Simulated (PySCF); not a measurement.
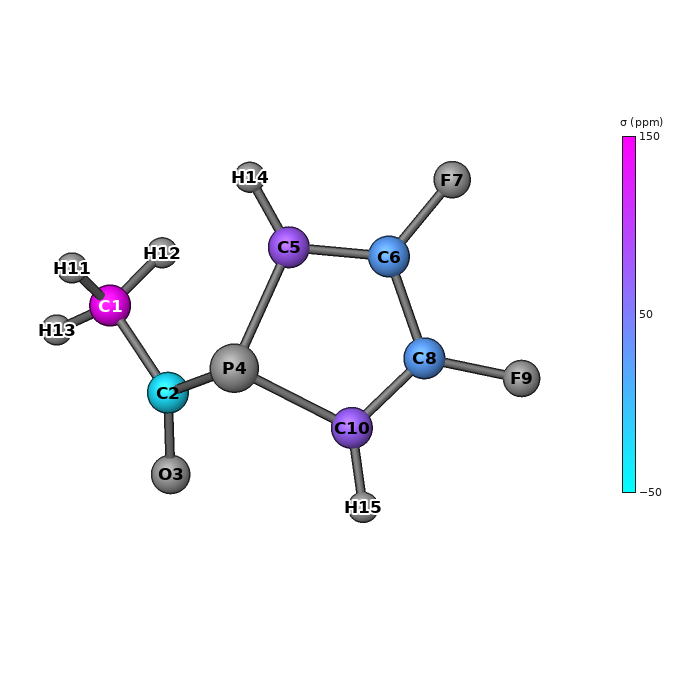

Atoms are coloured by their isotropic NMR shieldings (C only, the others grey). The geometry was computed by an optimisation with GFN2-xTB. No frequency run is at hand to confirm it as a minimum. Properties computed with GIAO PBE0/pcSseg-1 NMR shielding, non-relativistic, gas phase (PySCF 2.14.0).

List the isotropic NMR shieldings of the C atoms.

```json
{"atom": "C1", "σ (ppm)": "145.8"}
{"atom": "C2", "σ (ppm)": "−26.0"}
{"atom": "C5", "σ (ppm)": "78.5"}
{"atom": "C6", "σ (ppm)": "22.9"}
{"atom": "C8", "σ (ppm)": "22.9"}
{"atom": "C10", "σ (ppm)": "73.4"}
```

The geometry is semi-empirical. Around P such bond lengths and angles can be off by a tenth of an ångström or more and by several degrees, and values that hang on the shape move with them.

Timing: the PBE0/pcSseg-1 NMR shielding run behind this (15 atoms in its input) needed 79 s on one thread of Arm Neoverse N1, with a peak memory of 1 GiB. The host was shared with other jobs, which can slow a run.
